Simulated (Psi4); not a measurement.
# Excited-state calculation of GaNH₂F₂

The run: excited-state calculation of GaNH₂F₂. Method and program: TDDFT (PBE0)/cc-pVTZ, RKS (Psi4 1.11).

The geometry comes from this level: PBE0-D4/def2-TZVP.

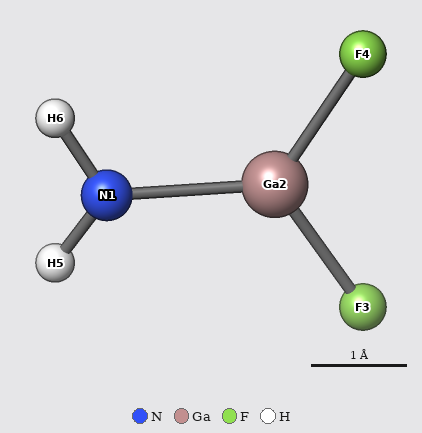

**Figure 1.** The input geometry (ball-and-stick view, seen at a tilt; atoms are numbered from 1 in the order of the input). Sticks mark near contacts.

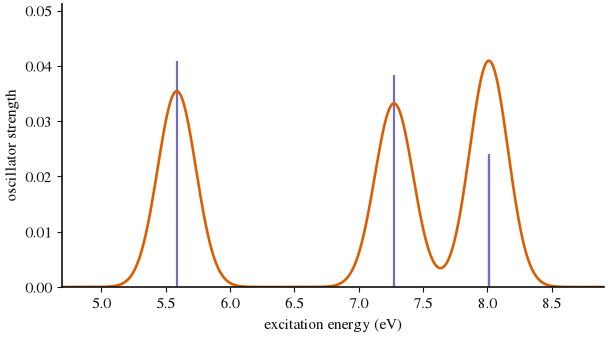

**Figure 2.** Computed excitations as sticks (degenerate states added up, dark ones marked on the axis), with a Gaussian envelope of 0.35 eV full width at half maximum, scaled to the tallest. Of the 4 states the lowest lies at 5.59 eV (f = 0.041); the strongest line is at 5.59 eV, or 222 nm (f = 0.041).

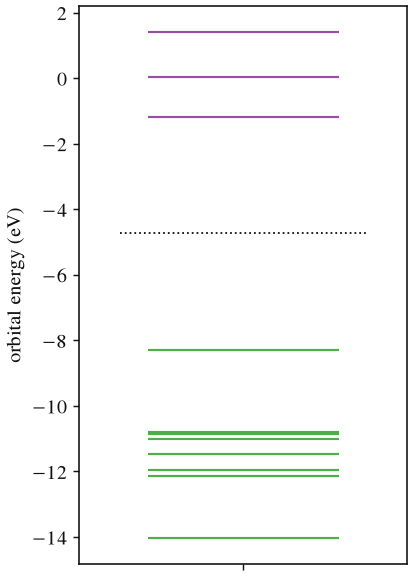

**Figure 3.** Orbital energies near the frontier; the dotted line parts filled from empty levels, and levels within 0.02 eV of each other stand side by side. Highest filled −8.28 eV, lowest empty −1.18 eV, 7.10 eV apart.

The input and output of the run follow.

### Input file (calc.inp)
```python
memory 1600 mb

molecule {
  N     -0.56219352     1.82112907    -0.32635570
  Ga     0.53706016    -1.35172110     0.07936850
  F      3.18418852    -2.08172230     1.88537975
  F     -0.86039230    -3.90738671    -1.44261692
  H      0.04743213     3.22160510     0.80445641
  H     -2.26672649     2.17715347    -1.08734841
  units bohr
  symmetry c1
}

set globals {
  basis cc-pVTZ
  puream true
  scf_type df
  dft_radial_points 99
  dft_spherical_points 590
  save_jk true
  df_basis_scf def2-universal-jkfit
}

from psi4.driver.procrouting.response.scf_response import tdscf_excitations
result, w = energy('pbe0', return_wfn=True)
states = tdscf_excitations(w, states=4, tda=False)
```

Launch command:
```bash
psi4 -i calc.inp -o calc.out -n 1
```

### Log
```
Psi4 1.11 release

   => Loading Basis Set <=

    Name: CC-PVTZ
    Role: ORBITAL
    Keyword: BASIS

         ---------------------------------------------------------
                                   SCF
                              RKS Reference
                        1 Threads,   1525 MiB Core
         ---------------------------------------------------------

  ==> Geometry <==

    Molecular point group: c1
    Full point group: C1

    Geometry (in Bohr), charge = 0, multiplicity = 1:

       Center              X                  Y                   Z               Mass
    ------------   -----------------  -----------------  -----------------  -----------------
         N           -1.140165385076     3.252784105160    -0.399782871111    14.003074004430
         GA          -0.040911705076     0.079933935160     0.005941328889    68.925573500000
         F            2.606216654924    -0.650067264840     1.811952578889    18.998403162730
         F           -1.438364165076    -2.475731674840    -1.516044091111    18.998403162730
         H           -0.530539735076     4.653260135160     0.731029238889     1.007825032230
         H           -2.844698355076     3.608808505160    -1.160775581111     1.007825032230

  Running in c1 symmetry.

  Rotational constants: A =      0.20229  B =      0.19051  C =      0.09820 [cm^-1]
  Rotational constants: A =   6064.50527  B =   5711.32640  C =   2943.94755 [MHz]
  Nuclear repulsion =  296.371046466717985

  Charge       = 0
  Multiplicity = 1
  Electrons    = 58
  Nalpha       = 29
  Nbeta        = 29

  ==> Algorithm <==

  SCF Algorithm Type is DF.
  DIIS enabled.
  MOM disabled.
  Fractional occupation disabled.
  Guess Type is SAD.
  Energy threshold   = 1.00e-06
  Density threshold  = 1.00e-06
  Integral threshold = 1.00e-12

  ==> Primary Basis <==

  Basis Set: CC-PVTZ
    Blend: CC-PVTZ
    Number of shells: 57
    Number of basis functions: 161
    Number of Cartesian functions: 184
    Spherical Harmonics?: true
    Max angular momentum: 3

  ==> DFT Potential <==

   => LibXC <=

    Version 7.1.2

   => Composite Functional: PBE0 <=

    PBE0 Hyb-GGA Exchange-Correlation Functional

    Deriv               =              1
    GGA                 =           TRUE
    Meta                =          FALSE

    Exchange Hybrid     =           TRUE
    MP2 Hybrid          =          FALSE

   => Exchange Functionals <=

    0.7500   Perdew, Burke & Ernzerhof

   => Exact (HF) Exchange <=

    0.2500               HF

   => Correlation Functionals <=

    1.0000   Perdew, Burke & Ernzerhof

   => LibXC Density Thresholds  <==

    XC_HYB_GGA_XC_PBEH:  1.00E-15

   => Molecular Quadrature <=

    Radial Scheme          =       TREUTLER
    Pruning Scheme         =           NONE
    Nuclear Scheme         =       TREUTLER

    Blocking Scheme        =         OCTREE
    BS radius alpha        =              1
    Pruning alpha          =              1
    Radial Points          =             99
    Spherical Points       =            590
    Total Points           =         336127
    Total Blocks           =           2445
    Max Points             =            256
    Max Functions          =            161
    Weights Tolerance      =       1.00E-15

   => Loading Basis Set <=

    Name: DEF2-UNIVERSAL-JKFIT
    Role: JKFIT
    Keyword: DF_BASIS_SCF

  ==> Integral Setup <==

  DFHelper Memory: AOs need 0.106 GiB; user supplied 0.106 GiB.
  SCF_SUBTYPE=INCORE selected. In-core MEM_DF algorithm will be used.
  Using in-core AOs.

  ==> MemDFJK: Density-Fitted J/K Matrices <==

    J tasked:                   Yes
    K tasked:                   Yes
    wK tasked:                   No
    Memory [MiB]:               108
    Algorithm:                 Core
    Schwarz Cutoff:           1E-12
    Mask sparsity (%):       5.5708
    Fitting Condition:        1E-10

   => Auxiliary Basis Set <=

  Basis Set: DEF2-UNIVERSAL-JKFIT
    Blend: DEF2-UNIVERSAL-JKFIT
    Number of shells: 147
    Number of basis functions: 533
    Number of Cartesian functions: 690
    Spherical Harmonics?: true
    Max angular momentum: 5

  Cached 50.0% of DFT collocation blocks in 0.543 [GiB].

  Minimum eigenvalue in the overlap matrix is 1.4523943853E-03.
  Reciprocal condition number of the overlap matrix is 2.4183938127E-04.
    Using symmetric orthogonalization.

  ==> Pre-Iterations <==

  SCF Guess: Superposition of Atomic Densities via on-the-fly atomic UHF (no occupation information).

   -------------------------
    Irrep   Nso     Nmo
   -------------------------
     A        161     161
   -------------------------
    Total     161     161
   -------------------------

  ==> Iterations <==

                           Total Energy        Delta E     RMS |[F,P]|

   @DF-RKS iter SAD: -2176.45287820168596   -2.17645e+03   0.00000e+00
   @DF-RKS iter   1: -2179.00446464031666   -2.55159e+00   1.27683e-02 DIIS/ADIIS
   @DF-RKS iter   2: -2174.81523671156720    4.18923e+00   3.34689e-02 DIIS/ADIIS
   @DF-RKS iter   3: -2180.18268967756148   -5.36745e+00   2.50760e-03 DIIS/ADIIS
   @DF-RKS iter   4: -2180.20100373873129   -1.83141e-02   1.77961e-03 DIIS/ADIIS
   @DF-RKS iter   5: -2180.23337029099002   -3.23666e-02   1.16105e-04 DIIS/ADIIS
   @DF-RKS iter   6: -2180.23338542301508   -1.51320e-05   1.15648e-04 DIIS/ADIIS
   @DF-RKS iter   7: -2180.23348181778556   -9.63948e-05   1.00563e-05 DIIS
   @DF-RKS iter   8: -2180.23348264387641   -8.26091e-07   1.46756e-06 DIIS
   @DF-RKS iter   9: -2180.23348266405446   -2.01780e-08   2.41271e-07 DIIS
  Energy and wave function converged.

  ==> Post-Iterations <==

   Electrons on quadrature grid:
      Ntotal   =   57.9999989108 ; deviation = -1.089e-06

    Orbital Energies [Eh]
    ---------------------

    Doubly Occupied:

       1A   -372.934866     2A    -46.079508     3A    -40.795128
       4A    -40.790129     5A    -40.789323     6A    -24.734238
       7A    -24.734228     8A    -14.395582     9A     -5.597995
      10A     -3.871791    11A     -3.861725    12A     -3.859425
      13A     -1.176430    14A     -1.171380    15A     -0.923352
      16A     -0.896708    17A     -0.894882    18A     -0.892903
      19A     -0.883735    20A     -0.854557    21A     -0.525002
      22A     -0.515626    23A     -0.446447    24A     -0.439052
      25A     -0.421880    26A     -0.404902    27A     -0.399359
      28A     -0.396754    29A     -0.304351

    Virtual:

      30A     -0.043454    31A      0.001043    32A      0.051282
      33A      0.067150    34A      0.103388    35A      0.131219
      36A      0.139981    37A      0.186063    38A      0.242487
      39A      0.250971    40A      0.256972    41A      0.271744
      42A      0.297816    43A      0.376129    44A      0.400485
      45A      0.463161    46A      0.491834    47A      0.522862
      48A      0.542736    49A      0.571508    50A      0.653444
      51A      0.687985    52A      0.729597    53A      0.775567
      54A      0.790964    55A      0.862680    56A      0.872877
      57A      0.896300    58A      0.924010    59A      0.933464
      60A      0.940682    61A      0.966138    62A      0.980903
      63A      0.984723    64A      1.003755    65A      1.020576
      66A      1.056873    67A      1.100892    68A      1.140009
      69A      1.142898    70A      1.183286    71A      1.211263
      72A      1.212477    73A      1.342701    74A      1.352592
      75A      1.517971    76A      1.582541    77A      1.584375
      78A      1.633091    79A      1.703212    80A      1.757044
      81A      1.789304    82A      1.924095    83A      2.010720
      84A      2.073121    85A      2.114401    86A      2.119153
      87A      2.236797    88A      2.299034    89A      2.314698
      90A      2.351760    91A      2.371994    92A      2.427145
      93A      2.511465    94A      2.610496    95A      2.781134
      96A      2.783849    97A      2.888389    98A      2.982657
      99A      3.130003   100A      3.203562   101A      3.230934
     102A      3.250457   103A      3.439030   104A      3.513570
     105A      3.599741   106A      3.643023   107A      3.661221
     108A      3.870870   109A      3.904194   110A      3.907749
     111A      3.963463   112A      4.074989   113A      4.112516
     114A      4.210381   115A      4.307517   116A      4.375471
     117A      4.544269   118A      4.684862   119A      4.691296
     120A      4.720450   121A      4.762210   122A      4.804797
     123A      4.817694   124A      4.926310   125A      4.946726
     126A      5.022322   127A      5.334879   128A      5.564398
     129A      5.665250   130A      5.666692   131A      5.706928
     132A      5.869933   133A      6.071194   134A      6.809787
     135A      6.904932   136A      6.912261   137A      6.913904
     138A      6.916951   139A      6.918798   140A      6.922950
     141A      6.924944   142A      6.927599   143A      6.938750
     144A      6.939611   145A      6.942218   146A      6.950809
     147A      6.964861   148A      6.970694   149A      8.319381
     150A      8.344599   151A      8.368509   152A      8.372099
     153A      8.524192   154A      8.533097   155A      8.576813
     156A      8.640158   157A      8.690009   158A      8.809602
     159A     10.962942   160A     11.147656   161A     11.945051

    Final Occupation by Irrep:
              A
    DOCC [    29 ]
    NA   [    29 ]
    NB   [    29 ]

  @DF-RKS Final Energy: -2180.23348266405446

   => Energetics <=

    Nuclear Repulsion Energy =            296.3710464667179849
    One-Electron Energy =               -3630.3618491308966441
    Two-Electron Energy =                1231.8011170269714967
    DFT Exchange-Correlation Energy =     -78.0437970268465335
    Empirical Dispersion Energy =           0.0000000000000000
    VV10 Nonlocal Energy =                  0.0000000000000000
    Total Energy =                      -2180.2334826640540086

Computation Completed

Properties will be evaluated at   0.000000,   0.000000,   0.000000 [a0]

Properties computed using the SCF density matrix

 Multipole Moments:

 ------------------------------------------------------------------------------------
     Multipole            Electronic (a.u.)      Nuclear  (a.u.)        Total (a.u.)
 ------------------------------------------------------------------------------------

 L = 1.  Multiply by 2.5417464519 to convert [e a0] to [Debye]
 Dipole X            :          1.5452157           -2.1139862           -0.5687705
 Dipole Y            :         -4.2156070            5.3773189            1.1617119
 Dipole Z            :          0.4355666           -0.3808689            0.0546978
 Magnitude           :                                                    1.2946298

 ------------------------------------------------------------------------------------

	total time  =         31 seconds =       0.52 minutes

******************************************************************************************
**********                               WARNING                                **********
**********       The names of excited state variables changed between 1.5       **********
**********     and 1.6. For a quick solution, remove the symmetry specifier     **********
**********   from the variable name. For full details, see 'Notes on Psivars'   **********
**********                        in the documentation.                         **********
******************************************************************************************

         ---------------------------------------------------------
                         TDSCF excitation energies
         ---------------------------------------------------------

  ==> Options <==

     Residual threshold  : 1.0000e-04
     Initial guess       : denominators
     Reference           : RHF
     Solver type         : RPA (Hamiltonian)

  ==> Requested Excitations <==

      4 singlet states with A symmetry

  ==> Seeking the lowest 4 singlet states with A symmetry

                        Generalized Hamiltonian Solver

  ==> Options <==

    Max number of iterations        = 60
    Eigenvector tolerance           = 1.0000e-04
    Max number of expansion vectors = 800

  => Iterations <=
                              Max[D[value]]     Max[|R|]   # vectors
  HamiltonianSolver iter   1:   2.98749e-01  2.04068e-01     16
  HamiltonianSolver iter   2:   1.14620e-02  7.00140e-02     24
  HamiltonianSolver iter   3:   7.04898e-04  2.39106e-02     32
  HamiltonianSolver iter   4:   6.83681e-05  7.14722e-03     40
  HamiltonianSolver iter   5:   5.07900e-06  3.33158e-03     48
  HamiltonianSolver iter   6:   1.01264e-06  1.55302e-03     56
  HamiltonianSolver iter   7:   1.42831e-07  6.25689e-04     62
  HamiltonianSolver iter   8:   2.07484e-08  2.38524e-04     68
  HamiltonianSolver iter   9:   2.85224e-09  6.90743e-05     70      Converged

******************************************************************************************
**********                               WARNING                                **********
**********  Length-gauge rotatory strengths are **NOT** gauge-origin invariant  **********
******************************************************************************************

                                    Excitation Energy         Total Energy        Oscillator Strength             Rotatory Strength
     #   Sym: GS->ES (Trans)        au              eV              au          au (length)    au (velocity)    au (length)    au (velocity)
    ---- -------------------- --------------- --------------- --------------- --------------- --------------- --------------- ---------------
     1        A->A (1 A)       0.20528         5.58583        -2180.02821      0.0409          0.0483          0.0001          0.0001
     2        A->A (1 A)       0.26731         7.27377        -2179.96618      0.0384          0.0298          0.0002          0.0002
     3        A->A (1 A)       0.29431         8.00864        -2179.93917      0.0241          0.0258          0.0009          0.0010
     4        A->A (1 A)       0.29448         8.01311        -2179.93901      0.0231          0.0427         -0.0010         -0.0012

Contributing excitations and de-excitations
Only contributions with abs(coeff) > 1.00e-01 will be printed:

Excited State    1 (1 A):   0.20528 au   221.96 nm f = 0.0409
  Sums of squares: Xssq =  1.001191e+00; Yssq =  1.190753e-03; Xssq - Yssq =  1.000000e+00
     29a  ->  30a    -0.992236 (98.453%)

Excited State    2 (1 A):   0.26731 au   170.45 nm f = 0.0384
  Sums of squares: Xssq =  1.003672e+00; Yssq =  3.672183e-03; Xssq - Yssq =  1.000000e+00
     28a  ->  30a     0.317636 (10.089%)
     29a  ->  31a    -0.932384 (86.934%)

Excited State    3 (1 A):   0.29431 au   154.81 nm f = 0.0241
  Sums of squares: Xssq =  1.000488e+00; Yssq =  4.879379e-04; Xssq - Yssq =  1.000000e+00
     24a  ->  30a     0.122902 ( 1.510%)
     26a  ->  30a    -0.153197 ( 2.347%)
     27a  ->  30a     0.965092 (93.140%)

Excited State    4 (1 A):   0.29448 au   154.73 nm f = 0.0231
  Sums of squares: Xssq =  1.000361e+00; Yssq =  3.609247e-04; Xssq - Yssq =  1.000000e+00
     29a  ->  32a    -0.989383 (97.888%)
     29a  ->  35a     0.101853 ( 1.037%)

******************************************************************************************
**********                               WARNING                                **********
**********       The names of excited state variables changed between 1.5       **********
**********     and 1.6. For a quick solution, remove the symmetry specifier     **********
**********   from the variable name. For full details, see 'Notes on Psivars'   **********
**********                        in the documentation.                         **********
******************************************************************************************

    Psi4 run time: 0:02:14.52
```

### Summary

| quantity | value |
| --- | --- |
| outcome | converged |
| total energy | −2180.233483 hartree |
| basis functions | 161 |
| HOMO | −8.28 eV |
| LUMO | −1.18 eV |
| dipole moment | 3.29 D |
| lowest excitation | 5.59 eV |
| hardware | 1 thread of Intel Xeon @ 2.50GHz (Skylake/Cascade Lake), 12 GiB of memory available, shared host |
| wall time | 2.3 min |
| peak memory | 1.3 GiB |
